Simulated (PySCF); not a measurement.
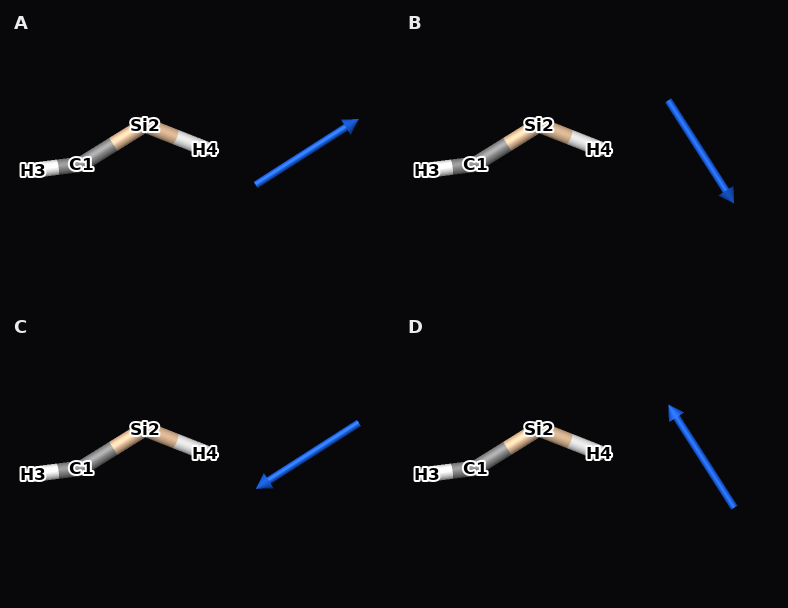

The same molecule four times, each with an arrow. The computed structure is the end point of a PBE0-D3(BJ)/def2-SVP optimisation. No frequency run is at hand to confirm it as a minimum. Properties computed with B3LYP/pcJ-1, gas phase (PySCF 2.14.0).

> Which arrow points along the dipole moment, from the negative to the positive end?

A. The dipole moment is 1.02 D; it points from the side of H3 to the side of H4 (the outermost atoms at the two ends).

The run warned: near a triplet instability: FC and SD terms are unreliable.

Time and hardware: the B3LYP/pcJ-1 indirect spin-spin coupling run behind this (4 atoms in its input) took 2.2 s (wall time) on one thread of Intel Xeon Platinum 8375C, with a peak memory of 0.29 GiB. The host was shared with other jobs.
